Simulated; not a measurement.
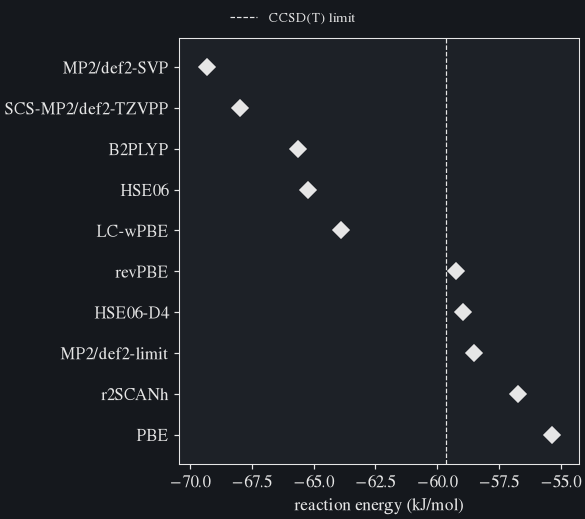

Electronic reaction energy of CHClF₄Si (F[SiH](Cl)C(F)(F)F) + H₂ ([H][H]) → SiH₂ClF (F[SiH2]Cl) + CHF₃ (FC(F)F) (SMILES in brackets) at several levels (functionals in def2-TZVPP unless a basis is named), isolated molecules at PBE0-D4 triple-zeta geometries, minima by their frequencies, no zero-point or thermal terms. The line is frozen-core CCSD(T) at the basis limit (MP2 extrapolated from triple and quadruple zeta, plus CCSD(T) less MP2 in a smaller set). B2PLYP holds a correlation term that converges slowly with the basis, so part of the distance to the limit is basis error. No dispersion term is added to B2PLYP, HSE06, LC-wPBE, revPBE, r2SCANh and PBE. The distance of MP2/def2-SVP and SCS-MP2/def2-TZVPP to the limit includes basis error. The limit lies 4.6 kJ/mol from CCSD(T)/def2-TZVPP, so the line itself is uncertain by a part of that.

What do zero-point energy and temperature add?

Zero-point change 23.8 kJ/mol; at 298.15 K and 1 bar the CCSD(T) limit plus thermal terms gives an enthalpy of reaction of −42.9 and a free energy of −53.0 kJ/mol (harmonic PBE0-D4 modes, ideal gas).

Which level comes closest to the line (CCSD(T) limit), and which misses most?

Closest revPBE (−59.3 kJ/mol), against −59.6 kJ/mol; farthest MP2/def2-SVP (−69.3 kJ/mol).
